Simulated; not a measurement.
# AlSiN2H7O: molecular dynamics (part 1 of 3)

System: AlSiN2H7O.
Method: RKS PBE0-D4/def2-SVP.

It belongs to a series of runs on one base structure; here: dynamics from the last frame of an earlier run. Figures and captions count atoms from 1; the log counts them from 0 in places.

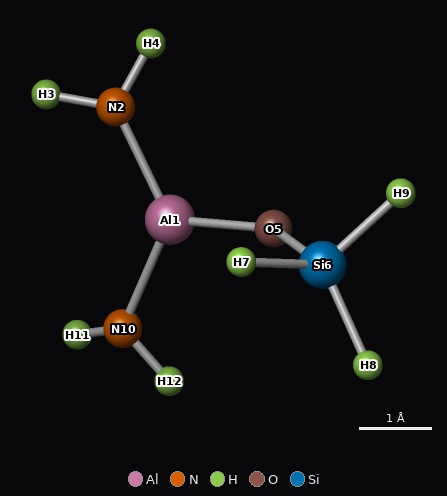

Fig. 1: The structure as given in the input (ball-and-stick view, seen at a tilt; atoms are numbered from 1 in the order of the input). Sticks mark near contacts.

Input file:
```yaml
crystal:
  periodic: [false, false, false]
  atoms:
    - { symbol: Al, position_ang: [-0.159924, -0.150587, 0.14384] }
    - { symbol: "N", position_ang: [-0.19465, -0.262209, 1.896454] }
    - { symbol: H, position_ang: [-1.005665, -0.474861, 2.452415] }
    - { symbol: H, position_ang: [0.553841, 0.038187, 2.521366] }
    - { symbol: O, position_ang: [1.375489, -0.421169, -0.59451] }
    - { symbol: Si, position_ang: [2.331171, -1.479928, -1.412453] }
    - { symbol: H, position_ang: [1.814977, -2.852045, -0.982169] }
    - { symbol: H, position_ang: [2.370102, -1.500091, -2.962801] }
    - { symbol: H, position_ang: [3.742829, -1.193773, -0.937197] }
    - { symbol: "N", position_ang: [-1.548535, -0.021693, -0.964014] }
    - { symbol: H, position_ang: [-2.41229, 0.382119, -0.75055] }
    - { symbol: H, position_ang: [-1.290495, 0.157342, -1.898842] }
basis:
  gaussian: { orbitals: def2-SVP }
hamiltonian:
  xc: pbe0
  dispersion: d4
md:
  timestep: 0.25
  n_steps: 150
  ensemble: nvt_langevin
  temperature: 1500.0
  initial_velocities: maxwell_boltzmann
  seed: 617063
  friction: 0.02
```

Launched with:
```bash
dft run input.yaml --threads 2 --pin off --max-ram 3072MiB --backend cpu --events-out ev --progress --plain --runs-dir out
```

Log:
```
Engine: dft, aarch64-unknown-linux-gnu
Functional definition: PBE0
  parameter a = 0.25
  parameter kappa = 0.804
  parameter beta = 0.06672455060314922
  exchange = (1 - a)*pbe_x(kappa = kappa, mu = beta*pi^2/3) + a*exact_x
  correlation = pbe_c(beta = beta)
1173 factors; integrals over basis functions are off by at most 4.3e-4 eV
mean field evaluation 1: about -19584.4228 eV, gradient 8.8e1 eV
mean field evaluation 2: about -19565.7569 eV, gradient 1.3e2 eV
mean field evaluation 4: about -19598.9328 eV, gradient 7.9e0 eV
mean field evaluation 8: about -19599.0702 eV, gradient 1.1e-1 eV
mean field evaluation 16: about -19599.0702 eV, gradient 8.1e-5 eV
mean field -19599.07018139 eV, -720.2525444393 hartree, gradient 8.1e-5 eV, S^2 0.000000; 0 other end points of the search recorded, 0 dependent functions left out
the calculation of the forces begins
reference -19599.07021601 eV, -720.2525457114 hartree; 28, 28 occupied and 85, 85 virtual orbitals, 1173 factors
md step     0: t =     0.00 fs  T =  1375.0 K  F+E_penalty+E_count = -19599.27293593 eV  E_kin = 2.132790 eV  (25 SCF iters)
these checks for a lower state are left out or cut short: starts, cluster_reference, orbital_swaps, neighbouring_geometries, increment
1173 factors; integrals over basis functions are off by at most 4.3e-4 eV
mean field -19599.04428027 eV, -720.2515925907 hartree, gradient 6.9e-6 eV, S^2 0.000000; 0 other end points of the search recorded, 0 dependent functions left out
the calculation of the forces begins
reference -19599.04431495 eV, -720.2515938650 hartree; 28, 28 occupied and 85, 85 virtual orbitals, 1173 factors
md step     1: t =     0.25 fs  T =  1392.2 K  F+E_penalty+E_count = -19599.24703018 eV  E_kin = 2.159457 eV  (28 SCF iters, 3 dispersion substeps)
[... from here on the SCF iterations and repeated set-up lines of each step are left out, up to the last step ...]
md step     2: t =     0.50 fs  T =  1404.2 K  F+E_penalty+E_count = -19599.20292808 eV  E_kin = 2.178156 eV  (28 SCF iters, 3 dispersion substeps)
md step     3: t =     0.75 fs  T =  1392.3 K  F+E_penalty+E_count = -19599.14066577 eV  E_kin = 2.159593 eV  (28 SCF iters, 3 dispersion substeps)
md step     4: t =     1.00 fs  T =  1341.5 K  F+E_penalty+E_count = -19599.06160528 eV  E_kin = 2.080806 eV  (28 SCF iters, 3 dispersion substeps)
md step     5: t =     1.25 fs  T =  1343.3 K  F+E_penalty+E_count = -19598.96852037 eV  E_kin = 2.083633 eV  (28 SCF iters, 3 dispersion substeps)
md step     6: t =     1.50 fs  T =  1253.0 K  F+E_penalty+E_count = -19598.86758579 eV  E_kin = 1.943522 eV  (28 SCF iters, 3 dispersion substeps)
md step     7: t =     1.75 fs  T =  1252.4 K  F+E_penalty+E_count = -19598.76283533 eV  E_kin = 1.942595 eV  (29 SCF iters, 3 dispersion substeps)
md step     8: t =     2.00 fs  T =  1252.4 K  F+E_penalty+E_count = -19598.65385801 eV  E_kin = 1.942689 eV  (29 SCF iters, 3 dispersion substeps)
md step     9: t =     2.25 fs  T =  1194.8 K  F+E_penalty+E_count = -19598.54805739 eV  E_kin = 1.853218 eV  (29 SCF iters, 3 dispersion substeps)
md step    10: t =     2.50 fs  T =  1148.4 K  F+E_penalty+E_count = -19598.44989308 eV  E_kin = 1.781233 eV  (30 SCF iters, 3 dispersion substeps)
md step    11: t =     2.75 fs  T =  1111.2 K  F+E_penalty+E_count = -19598.36556349 eV  E_kin = 1.723631 eV  (30 SCF iters, 3 dispersion substeps)
md step    12: t =     3.00 fs  T =  1020.7 K  F+E_penalty+E_count = -19598.30221949 eV  E_kin = 1.583286 eV  (30 SCF iters, 3 dispersion substeps)
md step    13: t =     3.25 fs  T =   961.2 K  F+E_penalty+E_count = -19598.25794337 eV  E_kin = 1.490988 eV  (30 SCF iters, 3 dispersion substeps)
md step    14: t =     3.50 fs  T =   989.9 K  F+E_penalty+E_count = -19598.23211131 eV  E_kin = 1.535462 eV  (30 SCF iters, 3 dispersion substeps)
md step    15: t =     3.75 fs  T =   940.0 K  F+E_penalty+E_count = -19598.22316906 eV  E_kin = 1.457981 eV  (31 SCF iters, 3 dispersion substeps)
md step    16: t =     4.00 fs  T =   924.3 K  F+E_penalty+E_count = -19598.22720720 eV  E_kin = 1.433712 eV  (31 SCF iters, 3 dispersion substeps)
md step    17: t =     4.25 fs  T =   941.1 K  F+E_penalty+E_count = -19598.24030544 eV  E_kin = 1.459747 eV  (26 SCF iters, 3 dispersion substeps)
md step    18: t =     4.50 fs  T =   991.0 K  F+E_penalty+E_count = -19598.25688705 eV  E_kin = 1.537101 eV  (30 SCF iters, 3 dispersion substeps)
md step    19: t =     4.75 fs  T =   957.9 K  F+E_penalty+E_count = -19598.27030284 eV  E_kin = 1.485745 eV  (30 SCF iters, 3 dispersion substeps)
md step    20: t =     5.00 fs  T =   936.6 K  F+E_penalty+E_count = -19598.27538751 eV  E_kin = 1.452747 eV  (30 SCF iters, 3 dispersion substeps)
md step    21: t =     5.25 fs  T =   979.6 K  F+E_penalty+E_count = -19598.27000276 eV  E_kin = 1.519511 eV  (30 SCF iters, 3 dispersion substeps)
md step    22: t =     5.50 fs  T =  1007.3 K  F+E_penalty+E_count = -19598.25352386 eV  E_kin = 1.562444 eV  (30 SCF iters, 3 dispersion substeps)
md step    23: t =     5.75 fs  T =  1018.8 K  F+E_penalty+E_count = -19598.22490627 eV  E_kin = 1.580337 eV  (30 SCF iters, 3 dispersion substeps)
md step    24: t =     6.00 fs  T =   944.1 K  F+E_penalty+E_count = -19598.18770847 eV  E_kin = 1.464347 eV  (30 SCF iters, 3 dispersion substeps)
md step    25: t =     6.25 fs  T =   920.5 K  F+E_penalty+E_count = -19598.15245582 eV  E_kin = 1.427764 eV  (30 SCF iters, 3 dispersion substeps)
md step    26: t =     6.50 fs  T =   902.0 K  F+E_penalty+E_count = -19598.13325160 eV  E_kin = 1.399123 eV  (30 SCF iters, 3 dispersion substeps)
md step    27: t =     6.75 fs  T =   952.7 K  F+E_penalty+E_count = -19598.13739844 eV  E_kin = 1.477688 eV  (30 SCF iters, 3 dispersion substeps)
md step    28: t =     7.00 fs  T =  1018.9 K  F+E_penalty+E_count = -19598.15808404 eV  E_kin = 1.580513 eV  (30 SCF iters, 3 dispersion substeps)
md step    29: t =     7.25 fs  T =  1025.5 K  F+E_penalty+E_count = -19598.19772734 eV  E_kin = 1.590726 eV  (30 SCF iters, 3 dispersion substeps)
md step    30: t =     7.50 fs  T =  1087.9 K  F+E_penalty+E_count = -19598.25755425 eV  E_kin = 1.687509 eV  (29 SCF iters, 3 dispersion substeps)
md step    31: t =     7.75 fs  T =  1055.3 K  F+E_penalty+E_count = -19598.32051649 eV  E_kin = 1.636971 eV  (29 SCF iters, 3 dispersion substeps)
md step    32: t =     8.00 fs  T =  1120.7 K  F+E_penalty+E_count = -19598.37867836 eV  E_kin = 1.738373 eV  (29 SCF iters, 3 dispersion substeps)
md step    33: t =     8.25 fs  T =  1096.5 K  F+E_penalty+E_count = -19598.42466901 eV  E_kin = 1.700769 eV  (29 SCF iters, 3 dispersion substeps)
md step    34: t =     8.50 fs  T =  1171.3 K  F+E_penalty+E_count = -19598.45360181 eV  E_kin = 1.816839 eV  (29 SCF iters, 3 dispersion substeps)
md step    35: t =     8.75 fs  T =  1230.9 K  F+E_penalty+E_count = -19598.46392997 eV  E_kin = 1.909235 eV  (26 SCF iters, 3 dispersion substeps)
md step    36: t =     9.00 fs  T =  1164.0 K  F+E_penalty+E_count = -19598.45947065 eV  E_kin = 1.805542 eV  (29 SCF iters, 3 dispersion substeps)
md step    37: t =     9.25 fs  T =  1082.4 K  F+E_penalty+E_count = -19598.44728831 eV  E_kin = 1.678887 eV  (28 SCF iters, 3 dispersion substeps)
md step    38: t =     9.50 fs  T =   949.2 K  F+E_penalty+E_count = -19598.43016061 eV  E_kin = 1.472250 eV  (28 SCF iters, 3 dispersion substeps)
md step    39: t =     9.75 fs  T =   943.3 K  F+E_penalty+E_count = -19598.41318932 eV  E_kin = 1.463114 eV  (28 SCF iters, 3 dispersion substeps)
md step    40: t =    10.00 fs  T =   888.7 K  F+E_penalty+E_count = -19598.39741749 eV  E_kin = 1.378417 eV  (29 SCF iters, 3 dispersion substeps)
md step    41: t =    10.25 fs  T =   857.9 K  F+E_penalty+E_count = -19598.38326199 eV  E_kin = 1.330741 eV  (30 SCF iters, 3 dispersion substeps)
md step    42: t =    10.50 fs  T =   894.3 K  F+E_penalty+E_count = -19598.37460779 eV  E_kin = 1.387179 eV  (30 SCF iters, 3 dispersion substeps)
md step    43: t =    10.75 fs  T =   892.9 K  F+E_penalty+E_count = -19598.37188423 eV  E_kin = 1.384996 eV  (30 SCF iters, 3 dispersion substeps)
md step    44: t =    11.00 fs  T =   854.2 K  F+E_penalty+E_count = -19598.37015465 eV  E_kin = 1.324974 eV  (30 SCF iters, 3 dispersion substeps)
md step    45: t =    11.25 fs  T =   885.2 K  F+E_penalty+E_count = -19598.36980402 eV  E_kin = 1.373126 eV  (30 SCF iters, 3 dispersion substeps)
md step    46: t =    11.50 fs  T =   846.9 K  F+E_penalty+E_count = -19598.37405693 eV  E_kin = 1.313613 eV  (30 SCF iters, 3 dispersion substeps)
md step    47: t =    11.75 fs  T =   806.0 K  F+E_penalty+E_count = -19598.38438562 eV  E_kin = 1.250235 eV  (30 SCF iters, 3 dispersion substeps)
md step    48: t =    12.00 fs  T =   885.8 K  F+E_penalty+E_count = -19598.40182146 eV  E_kin = 1.373968 eV  (29 SCF iters, 3 dispersion substeps)
md step    49: t =    12.25 fs  T =   933.5 K  F+E_penalty+E_count = -19598.42753595 eV  E_kin = 1.447960 eV  (29 SCF iters, 3 dispersion substeps)
md step    50: t =    12.50 fs  T =  1002.6 K  F+E_penalty+E_count = -19598.46410029 eV  E_kin = 1.555106 eV  (29 SCF iters, 3 dispersion substeps)
md step    51: t =    12.75 fs  T =  1029.0 K  F+E_penalty+E_count = -19598.51291382 eV  E_kin = 1.596034 eV  (28 SCF iters, 3 dispersion substeps)
md step    52: t =    13.00 fs  T =  1048.0 K  F+E_penalty+E_count = -19598.57417055 eV  E_kin = 1.625561 eV  (28 SCF iters, 3 dispersion substeps)
md step    53: t =    13.25 fs  T =  1121.4 K  F+E_penalty+E_count = -19598.64211526 eV  E_kin = 1.739469 eV  (26 SCF iters, 3 dispersion substeps)
md step    54: t =    13.50 fs  T =  1154.2 K  F+E_penalty+E_count = -19598.71185081 eV  E_kin = 1.790226 eV  (29 SCF iters, 3 dispersion substeps)
md step    55: t =    13.75 fs  T =  1251.1 K  F+E_penalty+E_count = -19598.78005959 eV  E_kin = 1.940565 eV  (29 SCF iters, 3 dispersion substeps)
md step    56: t =    14.00 fs  T =  1307.9 K  F+E_penalty+E_count = -19598.83982175 eV  E_kin = 2.028676 eV  (29 SCF iters, 3 dispersion substeps)
md step    57: t =    14.25 fs  T =  1316.2 K  F+E_penalty+E_count = -19598.88761620 eV  E_kin = 2.041572 eV  (28 SCF iters, 3 dispersion substeps)
md step    58: t =    14.50 fs  T =  1327.4 K  F+E_penalty+E_count = -19598.91911529 eV  E_kin = 2.058892 eV  (29 SCF iters, 3 dispersion substeps)
md step    59: t =    14.75 fs  T =  1425.5 K  F+E_penalty+E_count = -19598.92917696 eV  E_kin = 2.211147 eV  (29 SCF iters, 3 dispersion substeps)
md step    60: t =    15.00 fs  T =  1396.5 K  F+E_penalty+E_count = -19598.91644803 eV  E_kin = 2.166202 eV  (29 SCF iters, 3 dispersion substeps)
md step    61: t =    15.25 fs  T =  1387.6 K  F+E_penalty+E_count = -19598.88371545 eV  E_kin = 2.152289 eV  (29 SCF iters, 3 dispersion substeps)
md step    62: t =    15.50 fs  T =  1323.7 K  F+E_penalty+E_count = -19598.83716604 eV  E_kin = 2.053283 eV  (29 SCF iters, 3 dispersion substeps)
md step    63: t =    15.75 fs  T =  1348.9 K  F+E_penalty+E_count = -19598.78830120 eV  E_kin = 2.092231 eV  (30 SCF iters, 3 dispersion substeps)
md step    64: t =    16.00 fs  T =  1271.4 K  F+E_penalty+E_count = -19598.74491069 eV  E_kin = 1.972102 eV  (30 SCF iters, 3 dispersion substeps)
md step    65: t =    16.25 fs  T =  1304.4 K  F+E_penalty+E_count = -19598.71447846 eV  E_kin = 2.023285 eV  (30 SCF iters)
md step    66: t =    16.50 fs  T =  1307.2 K  F+E_penalty+E_count = -19598.70449165 eV  E_kin = 2.027641 eV  (30 SCF iters)
md step    67: t =    16.75 fs  T =  1323.2 K  F+E_penalty+E_count = -19598.71508643 eV  E_kin = 2.052409 eV  (30 SCF iters)
md step    68: t =    17.00 fs  T =  1348.5 K  F+E_penalty+E_count = -19598.74051793 eV  E_kin = 2.091632 eV  (29 SCF iters)
md step    69: t =    17.25 fs  T =  1416.6 K  F+E_penalty+E_count = -19598.77334190 eV  E_kin = 2.197305 eV  (29 SCF iters)
md step    70: t =    17.50 fs  T =  1426.8 K  F+E_penalty+E_count = -19598.80217316 eV  E_kin = 2.213169 eV  (29 SCF iters)
md step    71: t =    17.75 fs  T =  1451.4 K  F+E_penalty+E_count = -19598.81749853 eV  E_kin = 2.251247 eV  (27 SCF iters)
md step    72: t =    18.00 fs  T =  1453.1 K  F+E_penalty+E_count = -19598.81850945 eV  E_kin = 2.253981 eV  (29 SCF iters)
md step    73: t =    18.25 fs  T =  1394.2 K  F+E_penalty+E_count = -19598.80413863 eV  E_kin = 2.162555 eV  (29 SCF iters)
md step    74: t =    18.50 fs  T =  1414.0 K  F+E_penalty+E_count = -19598.77482075 eV  E_kin = 2.193338 eV  (29 SCF iters)
md step    75: t =    18.75 fs  T =  1387.5 K  F+E_penalty+E_count = -19598.73757334 eV  E_kin = 2.152189 eV  (29 SCF iters)
md step    76: t =    19.00 fs  T =  1350.1 K  F+E_penalty+E_count = -19598.69422912 eV  E_kin = 2.094188 eV  (30 SCF iters)
md step    77: t =    19.25 fs  T =  1318.1 K  F+E_penalty+E_count = -19598.64812958 eV  E_kin = 2.044551 eV  (30 SCF iters)
md step    78: t =    19.50 fs  T =  1327.2 K  F+E_penalty+E_count = -19598.60482700 eV  E_kin = 2.058686 eV  (29 SCF iters)
md step    79: t =    19.75 fs  T =  1339.6 K  F+E_penalty+E_count = -19598.56420559 eV  E_kin = 2.077931 eV  (29 SCF iters)
md step    80: t =    20.00 fs  T =  1350.1 K  F+E_penalty+E_count = -19598.52754358 eV  E_kin = 2.094158 eV  (30 SCF iters)
md step    81: t =    20.25 fs  T =  1232.7 K  F+E_penalty+E_count = -19598.49629473 eV  E_kin = 1.912075 eV  (30 SCF iters)
md step    82: t =    20.50 fs  T =  1222.8 K  F+E_penalty+E_count = -19598.46733209 eV  E_kin = 1.896645 eV  (30 SCF iters)
md step    83: t =    20.75 fs  T =  1202.6 K  F+E_penalty+E_count = -19598.44037193 eV  E_kin = 1.865312 eV  (29 SCF iters)
md step    84: t =    21.00 fs  T =  1158.3 K  F+E_penalty+E_count = -19598.41662013 eV  E_kin = 1.796671 eV  (30 SCF iters)
md step    85: t =    21.25 fs  T =  1104.5 K  F+E_penalty+E_count = -19598.39776905 eV  E_kin = 1.713234 eV  (30 SCF iters)
md step    86: t =    21.50 fs  T =  1063.9 K  F+E_penalty+E_count = -19598.38523936 eV  E_kin = 1.650164 eV  (30 SCF iters)
md step    87: t =    21.75 fs  T =  1011.3 K  F+E_penalty+E_count = -19598.37630875 eV  E_kin = 1.568586 eV  (30 SCF iters)
md step    88: t =    22.00 fs  T =   976.7 K  F+E_penalty+E_count = -19598.37582471 eV  E_kin = 1.514976 eV  (30 SCF iters)
md step    89: t =    22.25 fs  T =  1030.7 K  F+E_penalty+E_count = -19598.38678283 eV  E_kin = 1.598789 eV  (30 SCF iters)
md step    90: t =    22.50 fs  T =  1011.8 K  F+E_penalty+E_count = -19598.40663123 eV  E_kin = 1.569385 eV  (26 SCF iters)
md step    91: t =    22.75 fs  T =   984.0 K  F+E_penalty+E_count = -19598.42948418 eV  E_kin = 1.526271 eV  (30 SCF iters)
```

Timing: the PBE0-D4/def2-SVP dynamics run behind this (12 atoms in its input) took 8.2 min of wall time on 2 threads of Arm Neoverse V1, with a peak memory of 0.25 GiB. The host was shared, and the program was a development build.
